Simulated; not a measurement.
Single-point calculation of HfC

System: HfC (P6₃/mmc, 12 atoms in the cell).
Method: DFT, PBEsol, dispersion d4, plane waves, PAW, no spin polarisation.

The structure was built on a prototype by a generator; it need not be a known phase. Figures and captions count atoms from 1; the log counts them from 0 in places.

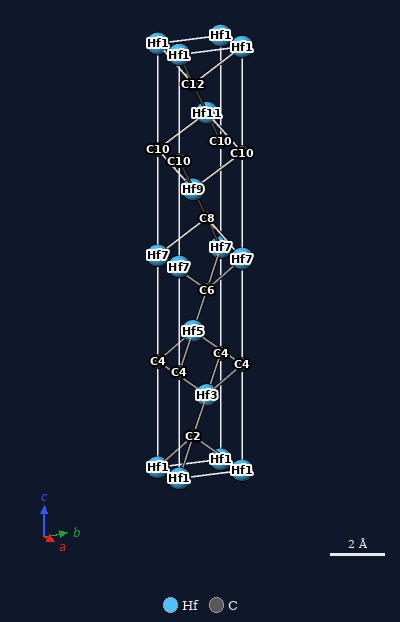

**Figure 1.** The input geometry (ball-and-stick view of the cell of the calculation, seen slightly off an axis; atoms are numbered from 1 in the order of the input). Near neighbours in the crystal (not all of them lie inside the picture): Hf has 6 C at 2.29 to 2.32 Å; C has 6 Hf at 2.29 to 2.32 Å.

### The input
```yaml
crystal:
  lattice:
    - [3.2636731801, 0.0, 0.0]
    - [-1.6318365901, 2.8264238836, 0.0]
    - [0.0, 0.0, 15.9089888977]
  atoms:
    - { symbol: Hf, position: [0.0, 0.0, 0.0] }
    - { symbol: C, position: [0.6666666667, 0.3333333333, 0.0848093635] }
    - { symbol: Hf, position: [0.3333333333, 0.6666666667, 0.1669353339] }
    - { symbol: C, position: [0.0, 0.0, 0.25] }
    - { symbol: Hf, position: [0.6666666667, 0.3333333333, 0.3330646661] }
    - { symbol: C, position: [0.3333333333, 0.6666666667, 0.4151906365] }
    - { symbol: Hf, position: [0.0, 0.0, 0.5] }
    - { symbol: C, position: [0.3333333333, 0.6666666667, 0.5848093635] }
    - { symbol: Hf, position: [0.6666666667, 0.3333333333, 0.6669353339] }
    - { symbol: C, position: [0.0, 0.0, 0.75] }
    - { symbol: Hf, position: [0.3333333333, 0.6666666667, 0.8330646661] }
    - { symbol: C, position: [0.6666666667, 0.3333333333, 0.9151906365] }
basis:
  ecutwfc: 420
kpoints:
  mp_grid: { grid: [12, 12, 3] }
hamiltonian:
  xc: pbesol
  dispersion: d4
scf:
  occupations: { method: gaussian, width: 0.1 }
output:
  forces: true
  eigenvalues: true
  stress: true
```

Run on 1 thread of Arm Neoverse V1, 24 GiB of memory available, shared host.

Command:
```bash
dft run input.yaml --threads 1 --pin off --max-ram 2560MiB --backend cpu --events-out ev --progress --plain --runs-dir out
```

### Output
```
Engine: dft, aarch64-unknown-linux-gnu
Pseudopotentials: kind: paw
Pseudopotential: Hf, paw, valence charge 26, recommended cutoff 420 eV (normal), Hf.paw
Pseudopotential: C, paw, valence charge 4, recommended cutoff 420 eV (normal), C.paw
Functional definition: PBEsol
  exchange = pbesol_x
  correlation = pbesol_c
Crystal: 12 atoms, lattice volume = 146.753 Å³
Basis set: ecut = 420 eV, 2957 PW (Γ), exchange–correlation on 48×48×216 points (8 copies of the dense FFT grid, shifted against one another)
Bands: 108, of which v1, the nominal top of the filled ones, is band 90 counted from 1 (89 counted from 0)
Symmetry: 24 space group operations
Space group: P63/mmc (ITA 194), of the structure as read, at distance tolerance 5.3e-5 Å
k-points: 38 of 432
Non-local potential: Hf, projectors of the file, l = 0: 3, l = 1: 2, l = 2: 2, l = 3: 3
Non-local potential: C, projectors of the file, l = 0: 2, l = 1: 2, l = 2: 1
PAW form: soft (Blöchl's): semilocal exchange-correlation on the pseudo side does not see the compensation charge
PAW frozen core: Hf, regenerated for the run's functional, and the local potential with it (the file was generated under x = pbe(κ = 0.804, μ = 0.2195149727645171), c = pbe(β = 0.06672455060314922))
PAW frozen core: C, regenerated for the run's functional, and the local potential with it (the file was generated under x = pbe(κ = 0.804, μ = 0.2195149727645171), c = pbe(β = 0.06672455060314922))
PAW one-centre angular grid: Hf, 590 points (default); XC on 64 Gauss nodes
PAW one-centre angular grid: C, 110 points (default); XC on 64 Gauss nodes
Initial density: superposition of atomic densities (neutral atoms: chi_scale 0, normalization atom), corrected by the library's trained network
Initial wavefunctions: pseudopotential atomic-orbital guess
Functional: x = pbesol(κ = 0.804, μ = 0.12345679012345678), c = pbesol(β = 0.046)
SCF iter   1: F=—  HF=-95081.168596 eV  |F-HF|=—  |Δ(HF+E_count)|=         —  Δρ=1.09e-2  dr2=2.11e-1  ethr=1.77e-3  ⟨swp⟩=4.8  Hψ=12084  notcnv=0  defer=120
preconditioner: auto → Kerker (q_TF=auto, 2.823 Å⁻¹)  [metal: Δε(μ)=0.037 eV  Ē_g=17.392 eV  σ=0.100 eV  W_gap=0.21  n_scr=68 (ndim 8)  ℏωp=39.7 eV  f_vac=0.000  D(μ)=1.52/eV (n_scr^D=6)]
SCF iter   2: F=—  HF=-95081.123307 eV  |F-HF|=—  |Δ(HF+E_count)|=   4.53e-2  Δρ=3.89e-3  dr2=2.23e-2  ethr=1.17e-4  ⟨swp⟩=2.0  Hψ=5353  notcnv=0  defer=184
SCF iter   3: F=—  HF=-95081.119329 eV  |F-HF|=—  |Δ(HF+E_count)|=   3.98e-3  Δρ=1.15e-3  dr2=1.32e-3  ethr=1.24e-5  ⟨swp⟩=2.1  Hψ=6232  notcnv=0  defer=184
SCF iter   4: F=—  HF=-95081.119296 eV  |F-HF|=—  |Δ(HF+E_count)|=   3.25e-5  Δρ=6.23e-4  dr2=4.67e-4  ethr=7.33e-7  ⟨swp⟩=2.2  Hψ=7330  notcnv=0  defer=184
SCF iter   5: F=—  HF=-95081.119120 eV  |F-HF|=—  |Δ(HF+E_count)|=   1.76e-4  Δρ=1.72e-4  dr2=3.87e-5  ethr=2.59e-7  ⟨swp⟩=2.1  Hψ=6359  notcnv=0  defer=184
SCF iter   6: F=—  HF=-95081.119164 eV  |F-HF|=—  |Δ(HF+E_count)|=   4.33e-5  Δρ=5.26e-5  dr2=4.75e-6  ethr=2.15e-8  ⟨swp⟩=2.4  Hψ=7209  notcnv=0  defer=184
SCF iter   7: F=—  HF=-95081.119164 eV  |F-HF|=—  |Δ(HF+E_count)|=   3.93e-8  Δρ=2.14e-5  dr2=1.24e-6  ethr=2.64e-9  ⟨swp⟩=2.5  Hψ=7383  notcnv=0  defer=184
SCF iter   8: F=—  HF=-95081.119162 eV  |F-HF|=—  |Δ(HF+E_count)|=   1.17e-6  Δρ=7.94e-6  dr2=2.40e-7  ethr=6.90e-10  ⟨swp⟩=2.4  Hψ=7456  notcnv=0  defer=184
SCF iter   9: F=-95081.119162 eV  HF=-95081.119162 eV  |F-HF|=6.90e-8  |Δ(HF+E_count)|=   1.13e-7  Δρ=4.02e-6  dr2=6.58e-8  ethr=5.56e-11  ⟨swp⟩=14.2  Hψ=25648  notcnv=0
SCF 1 converged in 9 iterations: F = -95081.119162 eV  dr2 = 6.58e-8
  greatest PAW one-centre occupation: 0.998 electrons in one spin orbital (limit 2), on the Hf atom at site 10 (counted from 0), in its partial waves of l = 0
SCF converged after 9 iterations
Free energy (F): -95081.119162 eV
Harris-Foulkes:  -95081.119162 eV  (|F-HF|=6.90e-8)
Internal energy: -95081.112759 eV  (E = F + TS)
E sigma→0 (E₀):  -95081.115961 eV
Entropy (-TS):   -0.006403 eV (-0.534 meV/atom)
Fermi energy:    20.680050 eV
--- Per-component energies (eV) ---
  E_band       = 773.869472
  E_kinetic    = 3079.388301
  E_local      = -29521.778699  (includes V_loc(G=0)·N_el)
  E_nonlocal   = -7266.104540
  E_hartree    = 13986.485412
  E_xc         = -2080.877743
  E_vxc        = -1963.411109  (∫ρ·V_xc dr)
  E_paw        = -41416.616824  (= ΣΔE_a)
  E_vpaw       = 8472.807891  (= ΣTr[D̂ρ^β])
  E_aug_tail   = 0.000032  (compensation charges beyond the density's cutoff)
  E_ewald      = -31867.464926
  E_disp       = -1.776924  (pairwise vdW)
  E_core_change = 7.633153  (= ΣΔE_core)
  E_smearing   = -0.006403  (= −TS)
  E_closure    = 0.000000  (closes the sum)
  Σ components = -95081.119162   (vs F -95081.119162, Δ=0.00e0)
--- Forces (eV/Å), atoms counted from 1 ---
  atom   1  Hf    -0.00000000     0.00000000     0.00000000
  atom   2  C      0.00000000     0.00000000     0.00153856
  atom   3  Hf     0.00000000    -0.00000000    -0.00006620
  atom   4  C      0.00000000     0.00000000     0.00000000
  atom   5  Hf    -0.00000000     0.00000000     0.00006620
  atom   6  C     -0.00000000    -0.00000000    -0.00153856
  atom   7  Hf     0.00000000    -0.00000000     0.00000000
  atom   8  C      0.00000000    -0.00000000     0.00153856
  atom   9  Hf    -0.00000000     0.00000000    -0.00006620
  atom  10  C      0.00000000     0.00000000    -0.00000000
  atom  11  Hf     0.00000000    -0.00000000     0.00006620
  atom  12  C      0.00000000     0.00000000    -0.00153856
  max |Σ_I F_I| component: 2.78e-17 eV/Å
--- Stress (GPa, compression-positive) ---
       -2.068990       0.000000       0.000000
       -0.000000      -2.068990       0.000000
        0.000000       0.000000      -2.062755
  P = ⅓ Tr σ = -2.0669 GPa (-20.669 kbar)
--- Band table (eV; the first three rows and the last of 38) ---
  k-point 0: bands = ["-40.4826", "-40.4825", "-40.2745", "-40.2731", "-40.2500", "-40.2487", "-9.5750", "-9.4431", "-9.3340", "-9.0474", "-9.0194", "-9.0194", "-9.0189", "-9.0189", "-8.9470", "-8.8016", "-8.8016", "-8.7982", "-8.7982", "-8.7909", "-8.7615", "-8.7615", "-8.7586", "-8.7586", "8.0730", "8.6532", "8.8531", "9.4799", "9.5119", "9.5379", "9.5689", "9.5689", "9.5691", "9.5691", "9.5756", "9.5968", "9.5968", "9.5968", "9.5968", "9.6042", "9.6042", "9.6369", "9.6851", "9.7039", "9.7584", "9.7601", "9.7679", "9.7679", "9.7686", "9.7686", "9.7800", "9.7835", "9.7850", "9.7890", "9.7890", "9.7926", "9.7926", "9.8120", "9.8120", "9.8156", "9.8156", "9.8276", "9.8276", "9.8283", "9.8283", "9.8481", "9.8481", "9.8496", "9.8496", "10.6768", "10.7523", "12.3277", "14.1888", "16.0525", "16.2490", "17.6072", "17.6072", "17.8932", "17.8932", "18.3345", "18.3345", "19.0599", "19.1086", "19.1086", "19.1936", "19.9092", "19.9092", "20.8403", "20.8403", "21.9061", "21.9885", "22.1652", "22.1652", "22.7346", "22.7347", "23.0452", "23.9136", "24.0844", "24.0844", "24.1373", "24.1373", "24.1442", "24.1909", "24.1909", "24.2396", "24.2396", "25.2240", "25.4257"]
  k-point 1: bands = ["-40.4826", "-40.4825", "-40.2741", "-40.2735", "-40.2496", "-40.2490", "-9.5547", "-9.4980", "-9.2555", "-9.1335", "-9.0193", "-9.0193", "-9.0190", "-9.0190", "-8.8809", "-8.8148", "-8.8007", "-8.8007", "-8.7991", "-8.7991", "-8.7608", "-8.7608", "-8.7593", "-8.7593", "8.1521", "8.3798", "9.1825", "9.4292", "9.5216", "9.5323", "9.5689", "9.5689", "9.5690", "9.5690", "9.5937", "9.5968", "9.5968", "9.5968", "9.5968", "9.6042", "9.6042", "9.6269", "9.6901", "9.7002", "9.7588", "9.7597", "9.7680", "9.7680", "9.7684", "9.7684", "9.7839", "9.7846", "9.7899", "9.7899", "9.7917", "9.7917", "9.8129", "9.8129", "9.8146", "9.8146", "9.8264", "9.8278", "9.8278", "9.8282", "9.8282", "9.8481", "9.8481", "9.8496", "9.8496", "10.1275", "11.3839", "12.0110", "14.5392", "15.2728", "17.1022", "17.6543", "17.6543", "17.7833", "17.7833", "18.0966", "18.5276", "18.5276", "18.8795", "18.8795", "20.1548", "20.1699", "20.1699", "20.6007", "20.6007", "21.1203", "22.4342", "22.4342", "22.5573", "22.7477", "22.7477", "22.9216", "23.5148", "23.5148", "23.5832", "23.5832", "23.9667", "24.0814", "24.9093", "24.9093", "24.9667", "24.9667", "25.2499", "25.3263"]
  k-point 2: bands = ["-40.4805", "-40.4804", "-40.2721", "-40.2708", "-40.2483", "-40.2471", "-9.5572", "-9.4344", "-9.3286", "-9.0710", "-9.0557", "-9.0520", "-9.0292", "-9.0285", "-8.9439", "-8.8387", "-8.8281", "-8.8134", "-8.8088", "-8.7961", "-8.7954", "-8.7897", "-8.7673", "-8.7635", "8.2265", "8.7651", "8.9783", "9.4903", "9.5110", "9.5391", "9.5687", "9.5689", "9.5713", "9.5714", "9.5813", "9.5950", "9.5960", "9.5961", "9.5984", "9.6004", "9.6004", "9.6422", "9.6934", "9.7097", "9.7607", "9.7624", "9.7697", "9.7704", "9.7710", "9.7747", "9.7846", "9.7856", "9.7867", "9.7872", "9.7903", "9.7936", "9.7958", "9.8119", "9.8133", "9.8135", "9.8147", "9.8256", "9.8257", "9.8273", "9.8280", "9.8445", "9.8445", "9.8454", "9.8455", "10.7392", "10.7874", "12.2132", "14.3789", "15.9934", "16.2702", "17.6258", "17.6962", "17.8582", "17.9483", "17.9545", "18.4152", "18.9113", "19.0524", "19.0873", "19.1802", "19.4349", "19.8882", "20.2638", "20.4236", "21.5658", "21.5698", "22.1040", "22.3358", "22.8910", "23.0079", "23.2415", "23.6588", "23.7251", "23.7959", "23.8517", "24.3121", "24.3779", "24.9225", "24.9275", "25.1844", "25.1941", "25.3226", "25.4454"]
  k-point 37: bands = ["-40.4471", "-40.4471", "-40.2278", "-40.2278", "-40.2278", "-40.2278", "-9.4694", "-9.4694", "-9.4333", "-9.4333", "-9.3520", "-9.3235", "-9.2213", "-9.2213", "-9.2064", "-9.1953", "-9.1953", "-9.1476", "-9.0261", "-8.9957", "-8.9567", "-8.9567", "-8.9165", "-8.9165", "9.4830", "9.4830", "9.5375", "9.5375", "9.5550", "9.5550", "9.5779", "9.5779", "9.5806", "9.5806", "9.5913", "9.5914", "9.5960", "9.5960", "9.6850", "9.6854", "9.7493", "9.7493", "9.7657", "9.7657", "9.7790", "9.7790", "9.7817", "9.7817", "9.7831", "9.7841", "9.7961", "9.7961", "9.7975", "9.7975", "9.8023", "9.8034", "9.8049", "9.8049", "9.8055", "9.8055", "9.8156", "9.8159", "9.8262", "9.8262", "9.8263", "9.8263", "11.1226", "11.1226", "11.2994", "11.2994", "11.3238", "11.3253", "15.9300", "15.9300", "16.1651", "16.1901", "16.4474", "16.4474", "17.4354", "17.4354", "17.6913", "17.6913", "17.7717", "17.7756", "18.2414", "18.2414", "18.3038", "18.3681", "19.2686", "19.2686", "22.4463", "22.4463", "23.5637", "23.8995", "24.1114", "24.1114", "24.8044", "24.8045", "24.9507", "25.4891", "25.7063", "25.7063", "26.4572", "26.4572", "26.7688", "27.0475", "28.1095", "28.1095"]
```

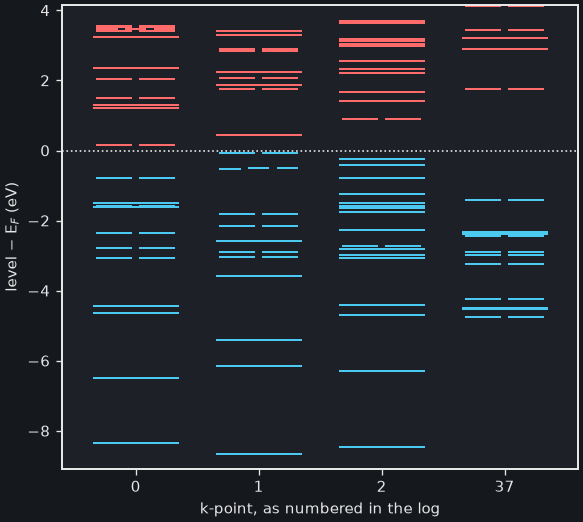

**Figure 2.** Kohn–Sham levels near the Fermi level (dotted) at the few k-points that the log prints; levels within 0.02 eV of each other stand side by side. The system is metallic on the full mesh.

### Results in brief

- outcome: converged
- space group (tolerance 0.01 Å): P6₃/mmc (194)
- electrons treated: 180
- free energy: −95081.1192 eV
- Fermi energy: 20.680 eV
- gap on the k-point mesh: none (metallic)
- pressure: −2.07 GPa
- largest force (length of the vector): 0.002 eV/Å
- wall time: 46 s
- peak memory: 0.7 GiB

Settings chosen away from the usual ones: hamiltonian.dispersion set to d4. Spin–orbit coupling is left out, which matters for Hf.
